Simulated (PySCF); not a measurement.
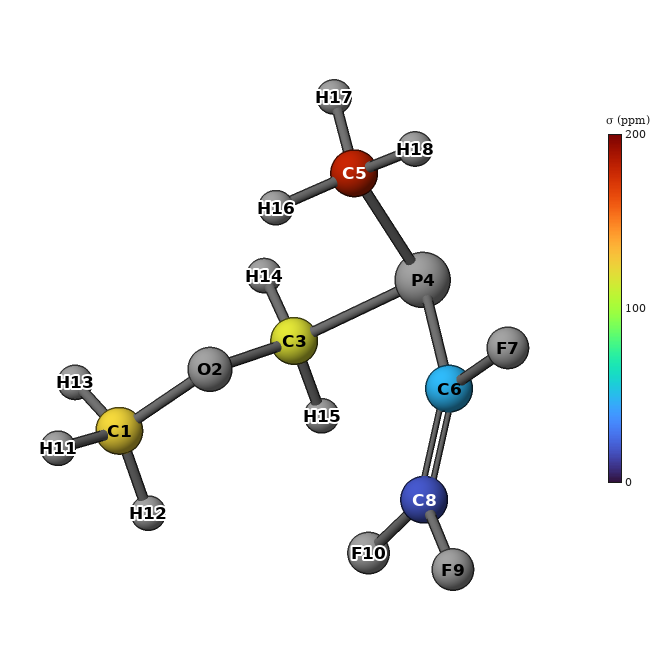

Atoms are coloured by their isotropic NMR shieldings (C only, the others grey). Computed geometry: PBE0-D3(BJ)/def2-SVP optimisation. No frequency run is at hand to confirm it as a minimum. Level of theory: GIAO PBE0/pcSseg-1 NMR shielding, non-relativistic, IEF-PCM dimethylsulfoxide (PySCF 2.14.0).

Q: Which C atom is the most shielded (lowest chemical shift)?

A: C5 (179.9 ppm).

Q: Which C atom is the least shielded (highest chemical shift)?

A: C8 (19.1 ppm).

Q: How wide is the range of C shifts?

A: 160.8 ppm.

List the isotropic NMR shieldings of the C atoms.

```tsv
atom	σ (ppm)
C1	124.4
C3	118.3
C5	179.9
C6	47.8
C8	19.1
```

The PBE0/pcSseg-1 NMR shielding run behind this (18 atoms in its input) took 44 s (wall time) on one thread of Arm Neoverse V2, with a peak memory of 1.2 GiB. The host was shared with other jobs.
